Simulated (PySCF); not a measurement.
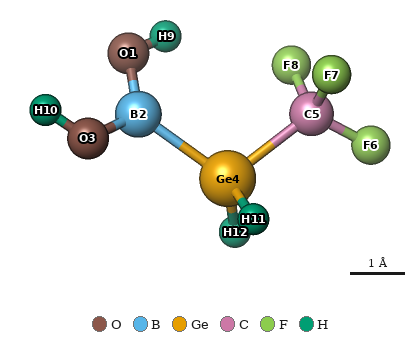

Figure 1. The structure (ball-and-stick view, seen at a tilt; atoms are numbered from 1 in the order of the input). Sticks mark near contacts. Bond lengths as drawn: B–Ge 2.06 Å, B–O 1.34 Å, C–F 1.34 to 1.37 Å, C–Ge 2.02 Å, Ge–H 1.50 to 1.51 Å and H–O 0.96 Å.

**Run report: CH₄BF₃GeO₂, NMR shielding calculation**

The run: NMR shielding calculation of CH₄BF₃GeO₂. Method and program: GIAO KT3/6-31G* NMR shielding, non-relativistic, gas phase (PySCF 2.14.0).

The geometry comes from this level: GFN2-xTB. Figures and captions count atoms from 1; the log counts them from 0 in places.

### Input
```
{"job": {"kind": "nmr", "xc": "KT3", "basis": "6-31G*", "pop": false}, "charge": 0, "multiplicity": 1}
O      1.521787     1.403017     0.512117
B      1.446674     0.237024    -0.138217
O      2.467258    -0.192945    -0.886864
Ge    -0.163976    -1.043502    -0.109408
C     -1.813816     0.093675     0.139451
F     -2.924368    -0.531766     0.545993
F     -2.140099     0.772495    -0.979211
F     -1.557802     1.052011     1.077979
H      0.771799     1.703258     1.026505
H      3.239421     0.376685    -0.932952
H     -0.509894    -1.863314    -1.316773
H     -0.335785    -2.007323     1.035352
```

The first line tells a small driver script what to run in PySCF; the rest is the geometry in Å.

Hardware: 1 CPU thread, shared host.

Launch command:
```bash
OMP_NUM_THREADS=1 python <driver script> task.json out
```

### The program's output
```
coarse grid: 53928 points
cycle   1  E = -2606.3070166730  dE =  6.729e-01  |g| = 1.424e+00  |ddm| = 3.451e+00
cycle   2  E = -2605.3456318567  dE =  9.614e-01  |g| = 2.673e+00  |ddm| = 2.651e+00
cycle   3  E = -2606.6586667859  dE = -1.313e+00  |g| = 1.679e-01  |ddm| = 1.918e+00
cycle   4  E = -2606.6650375528  dE = -6.371e-03  |g| = 7.392e-02  |ddm| = 2.461e-01
cycle   5  E = -2606.6660218075  dE = -9.843e-04  |g| = 3.196e-02  |ddm| = 8.353e-02
cycle   6  E = -2606.6662301378  dE = -2.083e-04  |g| = 9.858e-03  |ddm| = 3.025e-02
cycle   7  E = -2606.6662494257  dE = -1.929e-05  |g| = 1.342e-03  |ddm| = 8.485e-03
cycle   8  E = -2606.6662496885  dE = -2.628e-07  |g| = 8.712e-04  |ddm| = 1.545e-03
final grid: 114176 points
cycle   9  E = -2606.6664014944  dE =  2.499e-07  |g| = 1.654e-03  |ddm| = 2.729e-03
cycle  10  E = -2606.6664001292  dE =  1.365e-06  |g| = 3.253e-03  |ddm| = 3.333e-03
cycle  11  E = -2606.6664019625  dE = -1.833e-06  |g| = 1.435e-04  |ddm| = 2.214e-03
cycle  12  E = -2606.6664019663  dE = -3.789e-09  |g| = 2.849e-05  |ddm| = 1.218e-04
cycle  13  E = -2606.6664019665  dE = -1.446e-10  |g| = 5.888e-06  |ddm| = 2.189e-05
```

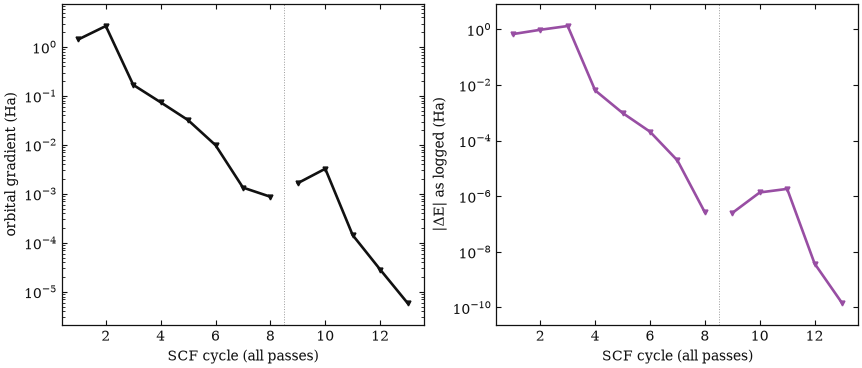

Figure 2. Convergence of the self-consistent field: orbital gradient and size of the energy change against the SCF cycle. The dotted line marks the change from a coarse to the final integration grid. The first 8 cycles use a coarse grid, the final grid takes over at cycle 9, and the field converges after 13 cycles in all.

```
converged SCF energy = -2606.6664019665

GIAO shielding tensors (ppm)
atom      isotropic    diamagn.    paramagn.     s11        s22        s33       span
  0 O      190.777     392.093    -201.316     55.768    255.147    261.415    205.647
  1 B       91.726     197.329    -105.602     82.671     88.602    103.907     21.236
  2 O      209.138     386.305    -177.167    106.358    249.107    271.949    165.591
  3 Ge    1705.976    2765.718   -1059.742   1627.514   1694.381   1796.032    168.517
  4 C       60.415     244.611    -184.196     54.349     56.675     70.222     15.873
  5 F      240.124     471.964    -231.840    157.246    229.271    333.854    176.607
  6 F      237.242     475.181    -237.939    146.605    227.722    337.398    190.792
  7 F      242.221     477.443    -235.223    147.041    232.228    347.392    200.351
  8 H       27.229      30.639      -3.410     21.190     26.904     33.592     12.402
  9 H       28.238      27.038       1.199     22.791     23.964     37.958     15.168
 10 H       28.648      30.394      -1.746     21.856     24.096     39.992     18.136
 11 H       28.611      30.429      -1.819     22.036     24.214     39.582     17.545
```

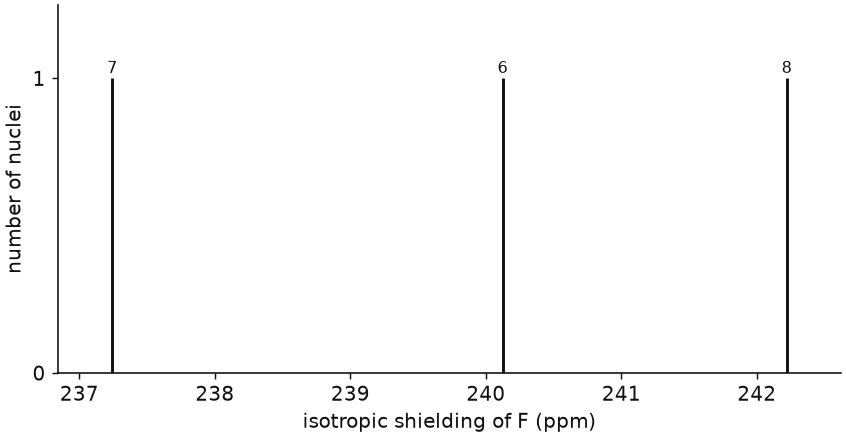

Figure 3. Isotropic shieldings of the fluorine nuclei in this fixed geometry, labelled by atom number; shielding grows to the right, so chemical shift grows to the left. The least shielded is F7 (237.2 ppm), the most shielded F8 (242.2 ppm).

### Key numbers

| quantity | value |
| --- | --- |
| outcome | converged |
| total energy | −2606.666402 hartree |
| HOMO | −7.07 eV |
| LUMO | −0.95 eV |
| dipole moment | 2.51 D |
| isotropic shielding, O | 190.8 to 209.1 ppm |
| isotropic shielding, B | 91.7 ppm |
| isotropic shielding, Ge | 1706.0 ppm |
| isotropic shielding, C | 60.4 ppm |
| isotropic shielding, F | 237.2 to 242.2 ppm |
| wall time | 24 s |
| peak memory | 0.85 GiB |

### Remarks

Settings chosen away from the usual ones: KT3/6-31G*. Spin–orbit coupling is left out, which matters for the heavy atoms.

Hardware used: one thread of Arm Neoverse V1. The machine was shared with other jobs.
